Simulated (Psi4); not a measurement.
Excited-state calculation of SiHF3

System: SiHF3, SMILES [H][Si](F)(F)F.
Method: TDA (B3LYP)/def2-TZVPD, RKS (Psi4 1.11).

The geometry comes from this level: GFN2-xTB.

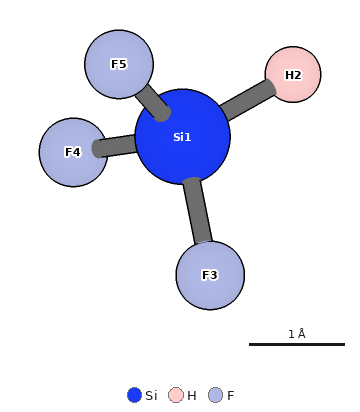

Figure 1. The structure (ball-and-stick view, seen on its broad side; atoms are numbered from 1 in the order of the input). Bond lengths as drawn: F–Si 1.58 Å and H–Si 1.43 Å.

Summary:

```tsv
quantity	value
outcome	converged
total energy	−589.998830 hartree
basis functions	172
HOMO	−11.41 eV
LUMO	0.03 eV
dipole moment	1.89 D
lowest excitation	10.38 eV
hardware	1 thread of Intel Xeon @ 3.00GHz (Skylake/Cascade Lake), 16 GiB of memory available, shared host
wall time	1.7 min
peak memory	0.89 GiB
```

The input (calc.inp):
```python
memory 1.6 GB

molecule mol {
  0 1
  Si     0.000340    -0.000830     0.089700
  H      0.013020    -0.018610     1.516860
  F      1.447640     0.010870    -0.544430
  F     -0.734060     1.260040    -0.516490
  F     -0.726940    -1.251460    -0.545640
  symmetry c1
}

set {
  basis def2-TZVPD
  puream true
  scf_type df
  dft_radial_points 99
  dft_spherical_points 590
  save_jk true
}

from psi4.driver.procrouting.response.scf_response import tdscf_excitations
e, wfn = energy('b3lyp', return_wfn=True)
states = tdscf_excitations(wfn, states=8, tda=True)
```

Launch command:
```bash
psi4 -i calc.inp -o calc.out -n 1
```

The program's output:
```
Psi4 1.11 release

   => Loading Basis Set <=

    Name: DEF2-TZVPD
    Role: ORBITAL
    Keyword: BASIS

         ---------------------------------------------------------
                                   SCF
                              RKS Reference
                        1 Threads,   1525 MiB Core
         ---------------------------------------------------------

  ==> Geometry <==

    Molecular point group: c1
    Full point group: C1

    Geometry (in Angstrom), charge = 0, multiplicity = 1:

       Center              X                  Y                   Z               Mass
    ------------   -----------------  -----------------  -----------------  -----------------
         SI           0.003028819889    -0.004639521017     0.397723107612    27.976926534650
         H            0.015708819889    -0.022419521017     1.824883107612     1.007825032230
         F            1.450328819889     0.007060478983    -0.236406892388    18.998403162730
         F           -0.731371180111     1.256230478983    -0.208466892388    18.998403162730
         F           -0.724251180111    -1.255269521017    -0.237616892388    18.998403162730

  Running in c1 symmetry.

  Rotational constants: A =      0.23858  B =      0.23801  C =      0.14046 [cm^-1]
  Rotational constants: A =   7152.32297  B =   7135.48528  C =   4210.85244 [MHz]
  Nuclear repulsion =  188.627846615788286

  Charge       = 0
  Multiplicity = 1
  Electrons    = 42
  Nalpha       = 21
  Nbeta        = 21

  ==> Algorithm <==

  SCF Algorithm Type is DF.
  DIIS enabled.
  MOM disabled.
  Fractional occupation disabled.
  Guess Type is SAD.
  Energy threshold   = 1.00e-06
  Density threshold  = 1.00e-06
  Integral threshold = 1.00e-12

  ==> Primary Basis <==

  Basis Set: DEF2-TZVPD
    Blend: DEF2-TZVPD
    Number of shells: 62
    Number of basis functions: 172
    Number of Cartesian functions: 196
    Spherical Harmonics?: true
    Max angular momentum: 3

  ==> DFT Potential <==

   => LibXC <=

    Version 7.1.2

   => Composite Functional: B3LYP <=

    B3LYP Hyb-GGA Exchange-Correlation Functional

    Deriv               =              1
    GGA                 =           TRUE
    Meta                =          FALSE

    Exchange Hybrid     =           TRUE
    MP2 Hybrid          =          FALSE

   => Exchange Functionals <=

    0.0800   Slater exchange
    0.7200         Becke 88

   => Exact (HF) Exchange <=

    0.2000               HF

   => Correlation Functionals <=

    0.1900   Vosko, Wilk & Nusair (VWN5_RPA)
    0.8100   Lee, Yang & Parr

   => LibXC Density Thresholds  <==

    XC_HYB_GGA_XC_B3LYP:  1.00E-15

   => Molecular Quadrature <=

    Radial Scheme          =       TREUTLER
    Pruning Scheme         =           NONE
    Nuclear Scheme         =       TREUTLER

    Blocking Scheme        =         OCTREE
    BS radius alpha        =              1
    Pruning alpha          =              1
    Radial Points          =             99
    Spherical Points       =            590
    Total Points           =         282963
    Total Blocks           =           2115
    Max Points             =            256
    Max Functions          =            168
    Weights Tolerance      =       1.00E-15

   => Loading Basis Set <=

    Name: (DEF2-TZVPD AUX)
    Role: JKFIT
    Keyword: DF_BASIS_SCF

  ==> Integral Setup <==

  DFHelper Memory: AOs need 0.089 GiB; user supplied 0.089 GiB.
  SCF_SUBTYPE=INCORE selected. In-core MEM_DF algorithm will be used.
  Using in-core AOs.

  ==> MemDFJK: Density-Fitted J/K Matrices <==

    J tasked:                   Yes
    K tasked:                   Yes
    wK tasked:                   No
    Memory [MiB]:                90
    Algorithm:                 Core
    Schwarz Cutoff:           1E-12
    Mask sparsity (%):       1.9132
    Fitting Condition:        1E-10

   => Auxiliary Basis Set <=

  Basis Set: (DEF2-TZVPD AUX)
    Blend: DEF2-UNIVERSAL-JKFIT
    Number of shells: 119
    Number of basis functions: 377
    Number of Cartesian functions: 454
    Spherical Harmonics?: true
    Max angular momentum: 4

  Cached 50.0% of DFT collocation blocks in 0.541 [GiB].

  Minimum eigenvalue in the overlap matrix is 4.1676661178E-04.
  Reciprocal condition number of the overlap matrix is 5.1354338107E-05.
    Using symmetric orthogonalization.

  ==> Pre-Iterations <==

  SCF Guess: Superposition of Atomic Densities via on-the-fly atomic UHF (no occupation information).

   -------------------------
    Irrep   Nso     Nmo
   -------------------------
     A        172     172
   -------------------------
    Total     172     172
   -------------------------

  ==> Iterations <==

                           Total Energy        Delta E     RMS |[F,P]|

   @DF-RKS iter SAD:  -589.45790905810964   -5.89458e+02   0.00000e+00
   @DF-RKS iter   1:  -589.86293836833465   -4.05029e-01   4.11975e-03 ADIIS/DIIS
   @DF-RKS iter   2:  -589.67592257700494    1.87016e-01   6.25150e-03 ADIIS/DIIS
   @DF-RKS iter   3:  -589.99733457001889   -3.21412e-01   4.42449e-04 ADIIS/DIIS
   @DF-RKS iter   4:  -589.99881325479384   -1.47868e-03   4.08540e-05 DIIS
   @DF-RKS iter   5:  -589.99882853355064   -1.52788e-05   1.04150e-05 DIIS
   @DF-RKS iter   6:  -589.99882982539589   -1.29185e-06   1.37847e-06 DIIS
   @DF-RKS iter   7:  -589.99882984263570   -1.72398e-08   3.30967e-07 DIIS
  Energy and wave function converged.

  ==> Post-Iterations <==

   Electrons on quadrature grid:
      Ntotal   =   41.9999989769 ; deviation = -1.023e-06

    Orbital Energies [Eh]
    ---------------------

    Doubly Occupied:

       1A    -66.220023     2A    -24.705506     3A    -24.705442
       4A    -24.705424     5A     -5.373060     6A     -3.732815
       7A     -3.732804     8A     -3.729566     9A     -1.242176
      10A     -1.213271    11A     -1.213225    12A     -0.607806
      13A     -0.530322    14A     -0.530263    15A     -0.518781
      16A     -0.479928    17A     -0.479831    18A     -0.453001
      19A     -0.452929    20A     -0.437190    21A     -0.419331

    Virtual:

      22A      0.001068    23A      0.001243    24A      0.003493
      25A      0.028017    26A      0.077292    27A      0.077324
      28A      0.084618    29A      0.104949    30A      0.104982
      31A      0.124746    32A      0.132901    33A      0.133001
      34A      0.166134    35A      0.170535    36A      0.170631
      37A      0.176280    38A      0.176332    39A      0.177303
      40A      0.192593    41A      0.215221    42A      0.279134
      43A      0.298076    44A      0.298132    45A      0.337286
      46A      0.337321    47A      0.342491    48A      0.342503
      49A      0.345198    50A      0.400542    51A      0.401094
      52A      0.410581    53A      0.477850    54A      0.477983
      55A      0.492894    56A      0.514106    57A      0.574923
      58A      0.589281    59A      0.589703    60A      0.600477
      61A      0.605912    62A      0.606123    63A      0.629987
      64A      0.630189    65A      0.637184    66A      0.683659
      67A      0.683893    68A      0.702846    69A      0.702901
      70A      0.757424    71A      0.782883    72A      0.926096
      73A      0.926680    74A      0.952580    75A      0.952639
      76A      0.995661    77A      1.027459    78A      1.040949
      79A      1.041235    80A      1.054331    81A      1.054611
      82A      1.056105    83A      1.100791    84A      1.101125
      85A      1.101249    86A      1.223125    87A      1.353495
      88A      1.353699    89A      1.373425    90A      1.376524
      91A      1.385858    92A      1.386469    93A      1.536632
      94A      1.537915    95A      1.546102    96A      1.578106
      97A      1.824165    98A      1.824502    99A      1.998237
     100A      1.998989   101A      2.200872   102A      2.229786
     103A      2.229857   104A      2.274035   105A      2.274455
     106A      2.295252   107A      2.355782   108A      2.502323
     109A      2.502879   110A      2.520011   111A      2.626488
     112A      2.631171   113A      2.632957   114A      2.690754
     115A      2.861435   116A      2.861578   117A      2.919136
     118A      3.406690   119A      3.406801   120A      3.413626
     121A      3.433609   122A      3.445303   123A      3.445900
     124A      3.768105   125A      3.891941   126A      3.892005
     127A      4.082394   128A      4.410416   129A      4.410854
     130A      6.288621   131A      6.395382   132A      6.395839
     133A      6.813293   134A      6.813316   135A      6.823325
     136A      6.827947   137A      6.829933   138A      6.829947
     139A      6.836612   140A      6.836689   141A      6.845694
     142A      6.861747   143A      6.861902   144A      6.911418
     145A      6.956952   146A      6.957243   147A      6.974320
     148A      6.978093   149A      6.978436   150A      6.982252
     151A      7.044453   152A      7.348501   153A      7.349929
     154A      8.404467   155A      8.417321   156A      8.417367
     157A      8.437849   158A      8.437910   159A      8.466313
     160A      8.567149   161A      8.567904   162A      8.573938
     163A      8.641636   164A      8.674354   165A      8.693986
     166A      8.695696   167A      8.908690   168A      8.909126
     169A     12.188194   170A     56.960672   171A     57.279061
     172A     57.279795

    Final Occupation by Irrep:
              A
    DOCC [    21 ]
    NA   [    21 ]
    NB   [    21 ]

  @DF-RKS Final Energy:  -589.99882984263570

   => Energetics <=

    Nuclear Repulsion Energy =            188.6278466157882860
    One-Electron Energy =               -1195.7519332613687766
    Two-Electron Energy =                 459.8238534454415571
    DFT Exchange-Correlation Energy =     -42.6985966424966890
    Empirical Dispersion Energy =           0.0000000000000000
    VV10 Nonlocal Energy =                  0.0000000000000000
    Total Energy =                       -589.9988298426357005

Computation Completed

Properties will be evaluated at   0.000000,   0.000000,   0.000000 [a0]

Properties computed using the SCF density matrix

 Multipole Moments:

 ------------------------------------------------------------------------------------
     Multipole            Electronic (a.u.)      Nuclear  (a.u.)        Total (a.u.)
 ------------------------------------------------------------------------------------

 L = 1.  Multiply by 2.5417464519 to convert [e a0] to [Debye]
 Dipole X            :         -0.0145322            0.0197863            0.0052541
 Dipole Y            :          0.0204386           -0.0286858           -0.0082472
 Dipole Z            :         -1.6208086            2.3632736            0.7424650
 Magnitude           :                                                    0.7425294

 ------------------------------------------------------------------------------------

	total time  =         16 seconds =       0.27 minutes

******************************************************************************************
**********                               WARNING                                **********
**********       The names of excited state variables changed between 1.5       **********
**********     and 1.6. For a quick solution, remove the symmetry specifier     **********
**********   from the variable name. For full details, see 'Notes on Psivars'   **********
**********                        in the documentation.                         **********
******************************************************************************************

         ---------------------------------------------------------
                         TDSCF excitation energies
         ---------------------------------------------------------

  ==> Options <==

     Residual threshold  : 1.0000e-04
     Initial guess       : denominators
     Reference           : RHF
     Solver type         : TDA (Davidson)

  ==> Requested Excitations <==

      8 singlet states with A symmetry

  ==> Seeking the lowest 8 singlet states with A symmetry

                         Generalized Davidson Solver

  ==> Options <==

    Max number of iterations        = 60
    Eigenvector tolerance           = 1.0000e-04
    Max number of expansion vectors = 1600

  => Iterations <=
                           Max[D[value]]     Max[|R|]   # vectors
  DavidsonSolver iter   1:   4.10539e-01  6.64325e-02     32
  DavidsonSolver iter   2:   5.16976e-03  1.88199e-02     40
  DavidsonSolver iter   3:   4.18681e-04  3.29664e-03     48
  DavidsonSolver iter   4:   7.60448e-06  4.96152e-04     56
  DavidsonSolver iter   5:   5.31335e-07  7.14941e-04     64
  DavidsonSolver iter   6:   6.82061e-07  3.21978e-04     67
  DavidsonSolver iter   7:   6.70918e-08  6.81135e-05     69      Converged

******************************************************************************************
**********                               WARNING                                **********
**********  Length-gauge rotatory strengths are **NOT** gauge-origin invariant  **********
******************************************************************************************

                                    Excitation Energy         Total Energy        Oscillator Strength             Rotatory Strength
     #   Sym: GS->ES (Trans)        au              eV              au          au (length)    au (velocity)    au (length)    au (velocity)
    ---- -------------------- --------------- --------------- --------------- --------------- --------------- --------------- ---------------
     1        A->A (1 A)       0.38136         10.37736       -589.61747       0.0745          0.0318          0.0000          0.0000
     2        A->A (1 A)       0.38152         10.38170       -589.61731       0.0738          0.0316         -0.0000         -0.0000
     3        A->A (1 A)       0.39634         10.78502       -589.60249       0.0557          0.0322          0.0000          0.0000
     4        A->A (1 A)       0.39965         10.87511       -589.59918       0.0012          0.0006          0.0000          0.0000
     5        A->A (1 A)       0.40023         10.89080       -589.59860       0.0466          0.0233         -0.0002         -0.0002
     6        A->A (1 A)       0.40037         10.89468       -589.59846       0.0454          0.0229          0.0002          0.0001
     7        A->A (1 A)       0.40853         11.11672       -589.59030       0.0020          0.0045         -0.0003         -0.0003
     8        A->A (1 A)       0.40865         11.12001       -589.59018       0.0021          0.0046          0.0002          0.0002

Contributing excitations
Only contributions with abs(coeff) > 1.00e-01 will be printed:

Excited State    1 (1 A):   0.38136 au   119.48 nm f = 0.0745
  Sums of squares: Xssq =  1.000000e+00
     19a  ->  24a     0.146197 ( 2.137%)
     20a  ->  23a    -0.261514 ( 6.839%)
     21a  ->  22a    -0.944677 (89.241%)

Excited State    2 (1 A):   0.38152 au   119.43 nm f = 0.0738
  Sums of squares: Xssq =  1.000000e+00
     18a  ->  24a     0.145829 ( 2.127%)
     20a  ->  22a    -0.266726 ( 7.114%)
     21a  ->  23a     0.942961 (88.918%)

Excited State    3 (1 A):   0.39634 au   114.96 nm f = 0.0557
  Sums of squares: Xssq =  1.000000e+00
     21a  ->  24a     0.991129 (98.234%)

Excited State    4 (1 A):   0.39965 au   114.01 nm f = 0.0012
  Sums of squares: Xssq =  1.000000e+00
     16a  ->  22a    -0.117760 ( 1.387%)
     18a  ->  22a     0.119892 ( 1.437%)
     19a  ->  23a     0.138790 ( 1.926%)
     20a  ->  22a     0.101751 ( 1.035%)
     20a  ->  23a     0.146659 ( 2.151%)
     20a  ->  24a    -0.934922 (87.408%)
     20a  ->  25a    -0.160238 ( 2.568%)

Excited State    5 (1 A):   0.40023 au   113.84 nm f = 0.0466
  Sums of squares: Xssq =  1.000000e+00
     16a  ->  23a    -0.107183 ( 1.149%)
     17a  ->  22a    -0.106937 ( 1.144%)
     18a  ->  24a     0.115372 ( 1.331%)
     20a  ->  22a     0.924192 (85.413%)
     21a  ->  23a     0.233812 ( 5.467%)

Excited State    6 (1 A):   0.40037 au   113.80 nm f = 0.0454
  Sums of squares: Xssq =  1.000000e+00
     17a  ->  23a    -0.117659 ( 1.384%)
     19a  ->  24a    -0.114168 ( 1.303%)
     20a  ->  23a    -0.917854 (84.246%)
     20a  ->  24a    -0.156333 ( 2.444%)
     21a  ->  22a     0.227746 ( 5.187%)

Excited State    7 (1 A):   0.40853 au   111.53 nm f = 0.0020
  Sums of squares: Xssq =  1.000000e+00
     18a  ->  22a    -0.780721 (60.953%)
     18a  ->  23a     0.139412 ( 1.944%)
     18a  ->  24a     0.102170 ( 1.044%)
     19a  ->  22a     0.105085 ( 1.104%)
     19a  ->  23a     0.480230 (23.062%)
     19a  ->  24a    -0.303040 ( 9.183%)

Excited State    8 (1 A):   0.40865 au   111.50 nm f = 0.0021
  Sums of squares: Xssq =  1.000000e+00
     18a  ->  22a    -0.193402 ( 3.740%)
     18a  ->  23a    -0.605929 (36.715%)
     18a  ->  24a    -0.340134 (11.569%)
     19a  ->  22a    -0.664621 (44.172%)
     19a  ->  24a    -0.113296 ( 1.284%)

******************************************************************************************
**********                               WARNING                                **********
**********       The names of excited state variables changed between 1.5       **********
**********     and 1.6. For a quick solution, remove the symmetry specifier     **********
**********   from the variable name. For full details, see 'Notes on Psivars'   **********
**********                        in the documentation.                         **********
******************************************************************************************

    Psi4 run time: 0:01:41.04
```

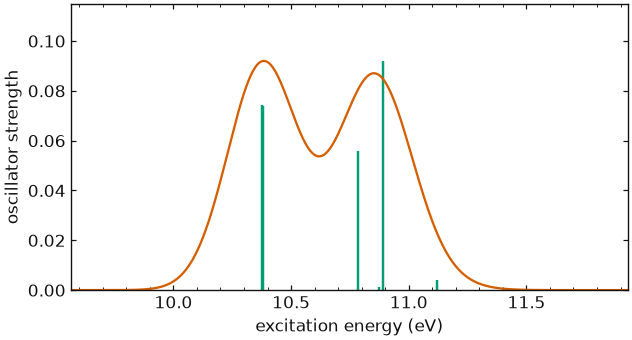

Figure 2. Computed excitations as sticks (degenerate states added up, dark ones marked on the axis), with a Gaussian envelope of 0.35 eV full width at half maximum, scaled to the tallest. Of the 8 states the lowest lies at 10.38 eV (f = 0.074); the strongest line is at 10.89 eV, or 114 nm (f = 0.092, summed over 2 states that lie within 0.004 eV).

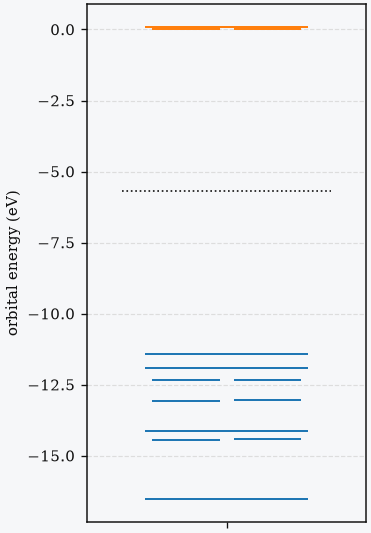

Figure 3. Orbital energies near the frontier; the dotted line parts filled from empty levels, and levels within 0.02 eV of each other stand side by side. Highest filled −11.41 eV, lowest empty 0.03 eV, 11.44 eV apart.
